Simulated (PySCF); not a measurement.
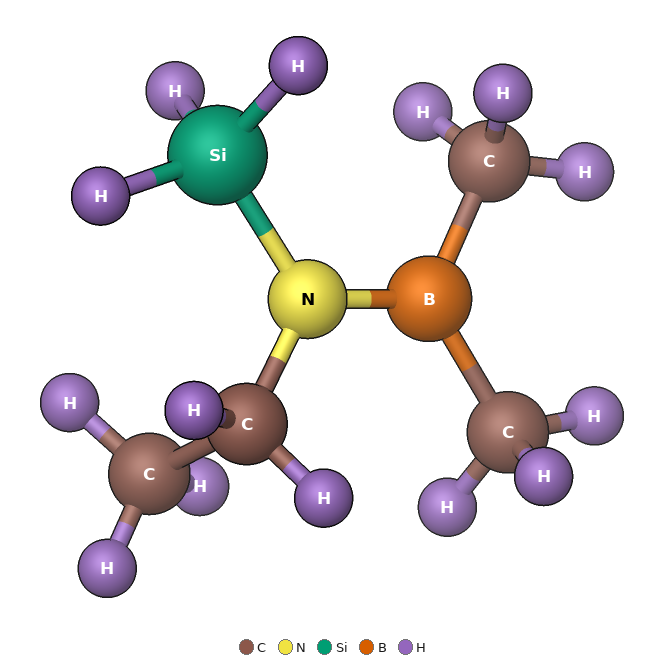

The computed structure is the end point of a GFN2-xTB optimisation. No frequency run is at hand to confirm it as a minimum. Properties computed with PBE0/pcSseg-1, gas phase (PySCF 2.14.0).

**What is the dipole moment?**

1.04 D.

**Estimate the HOMO energy (Kohn–Sham orbital).**

−7.42 eV.

**Estimate the LUMO energy (Kohn–Sham orbital).**

0.60 eV.

The geometry is semi-empirical. Around B, Si such bond lengths and angles can be off by a tenth of an ångström or more and by several degrees, and values that hang on the shape move with them.

Run time: the PBE0/pcSseg-1 NMR shielding run behind this (21 atoms in its input) took 33 s of wall time on one thread (processor not recorded).
